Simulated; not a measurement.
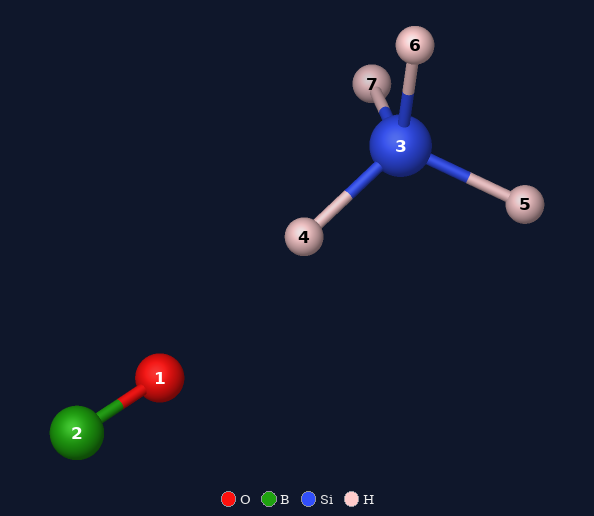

The species has charge −1 and is a spin singlet. The geometry was computed by an optimisation with PBE0-D4/def2-TZVPD. No frequency run is at hand to confirm it as a minimum.

**What is the geometry at Si3?**

Si3 has 4 neighbours (H4 at 1.48, H5 at 1.49, H6 at 1.49, H7 at 1.49 Å); the arrangement is tetrahedral.

Time and hardware: the PBE0-D4/def2-TZVPD run behind this (7 atoms in its input) took 36 s on 2 threads of Intel Xeon Platinum 8375C. The host was shared with other jobs. The program was a development build.
